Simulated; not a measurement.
# ZrN/MoS₂/ZrN, plane by plane

A film of MoS₂ between ZrN on both sides, with empty space beyond the electrodes. The atoms were relaxed with PBE with D3(BJ) dispersion.

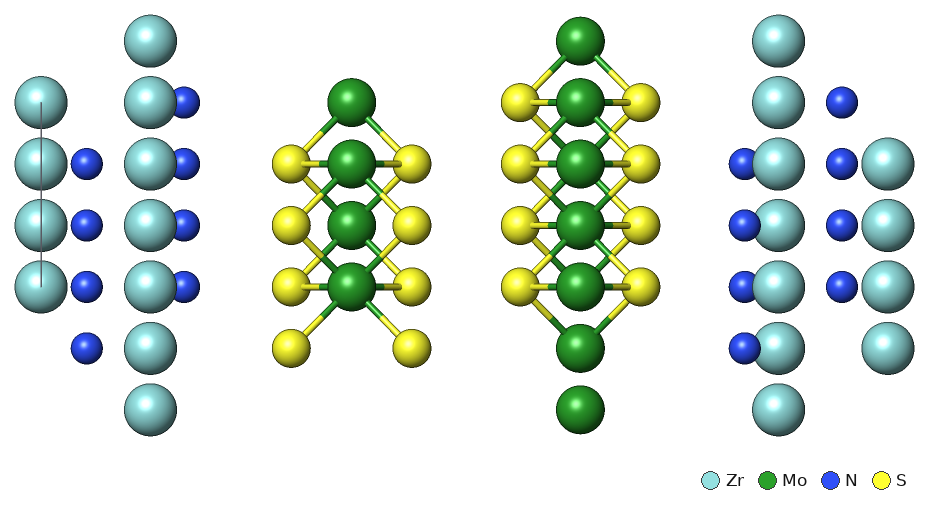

Left to right the picture shows four planes of ZrN, six planes that each hold Mo or S, and four planes of ZrN. From its first to its last plane the MoS₂ film measures 9.02 Å. Next to it the electrodes' nearest planes stand 2.77 Å away on the left and 2.68 Å on the right. To share one net in the plane, the materials are stretched (+) or compressed (−) along the interface: ZrN by −2.5 %.

| plane | atoms | distance to the next (Å) |
| --- | --- | --- |
| 1 | 1 Zr | 1.18 |
| 2 | 1 N | 1.64 |
| 3 | 1 Zr | 0.86 |
| 4 | 1 N | 2.77 |
| 5 | 1 S | 1.56 |
| 6 | 1 Mo | 1.55 |
| 7 | 1 S | 2.80 |
| 8 | 1 S | 1.55 |
| 9 | 1 Mo | 1.56 |
| 10 | 1 S | 2.68 |
| 11 | 1 N | 0.87 |
| 12 | 1 Zr | 1.64 |
| 13 | 1 N | 1.19 |
| 14 | 1 Zr |  |

Run time: 28 s on 8 threads of Arm Neoverse V2, shared host (relaxation of atoms, PBE+D3(BJ), Zr2MoS2N2, 14 atoms, k-mesh 8×8×1, cutoff 420 eV).
